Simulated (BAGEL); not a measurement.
# CH3ClSi (SMILES C[Si]Cl) at HF/6-31G(d) (density fitting with qzvpp-jkfit, spherical functions)

Aim: the energy change on altering one bond length of CH3ClSi at HF/6-31G* (density fitting with qzvpp-jkfit, spherical functions), from 2 runs. 

The calculation is run with BAGEL 1.2.2.

3 further runs of the same task are left out: 2 that didn't finish, 1 set aside as unsound or not needed.

## 1. The structure to begin with

The species is CH3ClSi (6 atoms), meant as a singlet with charge 0. SMILES: `C[Si]Cl`. The coordinates come from a PBE0-D4/def2-TZVP relaxation.

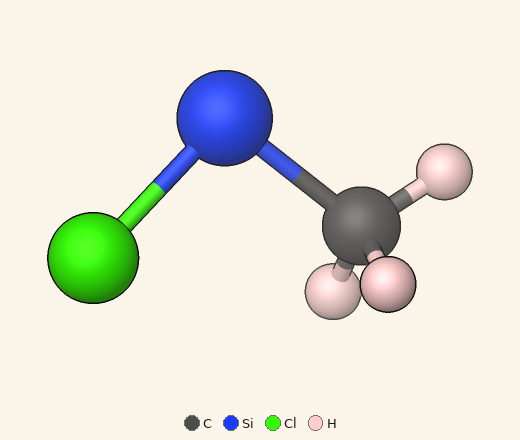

The structure, seen from a chosen angle (carbon dark grey, silicon blue, chlorine green, hydrogen pink).

## 2. The energy at HF/6-31G(d) (density fitting with qzvpp-jkfit, spherical functions)

Contents of input.json:

```json
{ "bagel" : [

{
  "title" : "molecule",
  "basis" : "6-31gs.json",
  "df_basis" : "qzvpp-jkfit",
  "angstrom" : true,
  "geometry" : [
    { "atom" : "C", "xyz" : [   -0.420900,    0.376200,   -0.177100 ] },
    { "atom" : "Si", "xyz" : [    0.228200,   -0.642100,    1.273100 ] },
    { "atom" : "Cl", "xyz" : [    1.857700,   -1.533900,    0.308500 ] },
    { "atom" : "H", "xyz" : [    0.353800,    1.065800,   -0.531400 ] },
    { "atom" : "H", "xyz" : [   -1.308700,    0.949900,    0.100100 ] },
    { "atom" : "H", "xyz" : [   -0.668100,   -0.280000,   -1.019400 ] }
  ]
},
{
  "title" : "hf"
},
{
  "title" : "print",
  "file" : "orbitals.molden",
  "orbitals" : true
}

]}
```

The basis set 6-31G* is read from a file made from the Basis Set Exchange's data (not shown).

The run is started by

```sh
$ BAGEL_NUM_THREADS=1 BAGEL input.json > input.out
```

The program printed:

```text
* using 1 threads per process

  ===============================================================
  ===============================================================

  *** Geometry ***

  { "atom" : "C", "xyz" : [     -0.795386,      0.710915,     -0.334670 ] },
  { "atom" : "Si", "xyz" : [      0.431236,     -1.213393,      2.405810 ] },
  { "atom" : "Cl", "xyz" : [      3.510544,     -2.898651,      0.582981 ] },
  { "atom" : "H", "xyz" : [      0.668585,      2.014070,     -1.004200 ] },
  { "atom" : "H", "xyz" : [     -2.473085,      1.795051,      0.189162 ] },
  { "atom" : "H", "xyz" : [     -1.262526,     -0.529123,     -1.926387 ] },

  Number of auxiliary basis functions:      385

  Since a DF basis is specified, we compute 2- and 3-index integrals:
    o Being stored without compression. Storage requirement is 0.010 GB

  Number of basis functions:       56
  Number of electrons      :       40

    * METHOD: MOLECULE                             0.12

  *** RHF ***

  === Nuclear Repulsion ===
   128.1532333167

      * DIIS with orbital gradients will be used.

  === RHF iteration (6-31gs.json) ===
      0       -787.92764317          0.01498041           0.03
      1       -788.00436475          0.00635384           0.03
      2       -788.01761306          0.00130221           0.03
      3       -788.01874409          0.00024215           0.03
      4       -788.01878854          0.00008905           0.03
      5       -788.01879654          0.00002174           0.03
      6       -788.01879704          0.00000569           0.03
      7       -788.01879707          0.00000145           0.03
      8       -788.01879707          0.00000044           0.03
      9       -788.01879707          0.00000013           0.03
     10       -788.01879707          0.00000004           0.03
     11       -788.01879707          0.00000002           0.03
     12       -788.01879707          0.00000000           0.03
    * SCF iteration converged.

    * Permanent dipole moment:
           (    0.698384,    -0.579131,     0.131351) a.u.

    * METHOD: HF                                   0.45

    * METHOD: PRINT                                0.01

  ===============================================================
```

Wall time 0.72 s (1 thread of Arm Neoverse V2, shared host); peak memory 0.081 GiB.

## 3. The distorted shape at the same level

Contents of job.json:

```json
{ "bagel" : [

{
  "title" : "molecule",
  "basis" : "6-31gs.json",
  "df_basis" : "qzvpp-jkfit",
  "angstrom" : "true",
  "geometry" : [
    { "atom" : "C", "xyz" : [       0.023029,       0.089331,      -0.315709 ] },
    { "atom" : "Si", "xyz" : [       0.672129,      -0.928969,       1.134491 ] },
    { "atom" : "Cl", "xyz" : [       2.301629,      -1.820769,       0.169891 ] },
    { "atom" : "H", "xyz" : [       0.797729,       0.778931,      -0.670009 ] },
    { "atom" : "H", "xyz" : [      -1.308700,       0.949900,       0.100100 ] },
    { "atom" : "H", "xyz" : [      -0.224171,      -0.566869,      -1.158009 ] }
  ]
},

{ "title" : "hf" },

{ "title" : "print", "file" : "orbitals.molden", "orbitals" : "true" }

]}
```

The basis set 6-31G* is read from a file made from the Basis Set Exchange's data (not shown).

The run is started by

```sh
$ BAGEL_NUM_THREADS=1 BAGEL job.json > job.out
```

The program printed:

```text
* using 1 threads per process

  ===============================================================
  ===============================================================

  *** Geometry ***

  { "atom" : "C", "xyz" : [      0.043519,      0.168811,     -0.596604 ] },
  { "atom" : "Si", "xyz" : [      1.270140,     -1.755497,      2.143877 ] },
  { "atom" : "Cl", "xyz" : [      4.349448,     -3.440755,      0.321047 ] },
  { "atom" : "H", "xyz" : [      1.507489,      1.471966,     -1.266134 ] },
  { "atom" : "H", "xyz" : [     -2.473085,      1.795051,      0.189162 ] },
  { "atom" : "H", "xyz" : [     -0.423622,     -1.071227,     -2.188320 ] },

  Number of auxiliary basis functions:      385

  Since a DF basis is specified, we compute 2- and 3-index integrals:
    o Being stored without compression. Storage requirement is 0.010 GB

  Number of basis functions:       56
  Number of electrons      :       40

    * METHOD: MOLECULE                             0.12

  *** RHF ***

  === Nuclear Repulsion ===
   126.3849132460

      * DIIS with orbital gradients will be used.

  === RHF iteration (6-31gs.json) ===
      0       -787.84750080          0.01434203           0.03
      1       -787.91846596          0.00664792           0.03
      2       -787.93285244          0.00146612           0.03
      3       -787.93413585          0.00035424           0.03
      4       -787.93420052          0.00009717           0.03
      5       -787.93421108          0.00002355           0.03
      6       -787.93421171          0.00000754           0.03
      7       -787.93421178          0.00000228           0.03
      8       -787.93421178          0.00000058           0.03
      9       -787.93421178          0.00000016           0.03
     10       -787.93421178          0.00000005           0.03
     11       -787.93421178          0.00000002           0.03
     12       -787.93421178          0.00000001           0.03
    * SCF iteration converged.

    * Permanent dipole moment:
           (    0.482473,    -0.430938,     0.175080) a.u.

    * METHOD: HF                                   0.48

    * METHOD: PRINT                                0.01

  ===============================================================
```

It took 0.77 s on 1 thread of Arm Neoverse V2, shared host; peak memory 0.081 GiB.

## 4. What came out

Level: HF/6-31G* (density fitting with qzvpp-jkfit, spherical functions).

| quantity | value |
| --- | --- |
| first shape: total energy | -788.01880 Eh |
| first shape: dipole moment | 2.33 D |
| first shape: HOMO energy | -9.16 eV |
| first shape: LUMO energy | 0.61 eV |
| first shape: HOMO–LUMO gap | 9.78 eV |
| distorted shape: total energy | -787.93421 Eh |
| distorted shape: dipole moment | 1.70 D |
| distorted shape: HOMO energy | -9.32 eV |
| distorted shape: LUMO energy | 0.53 eV |
| distorted shape: HOMO–LUMO gap | 9.85 eV |
| energy change with the C1–H5 bond stretched from 1.093 to 1.639 Å | 2.302 eV |

What this shows: One bond (distorted shape) is far stretched, which a spin-restricted single reference describes badly; a broken-symmetry solution may lie lower. With the C1–H5 bond stretched from 1.093 to 1.639 Å the energy rises by 2.30 eV (53 kcal/mol). The first shape isn't relaxed at this level, so the change isn't measured from a minimum. A restricted reference can't describe the breaking bond well at this length.
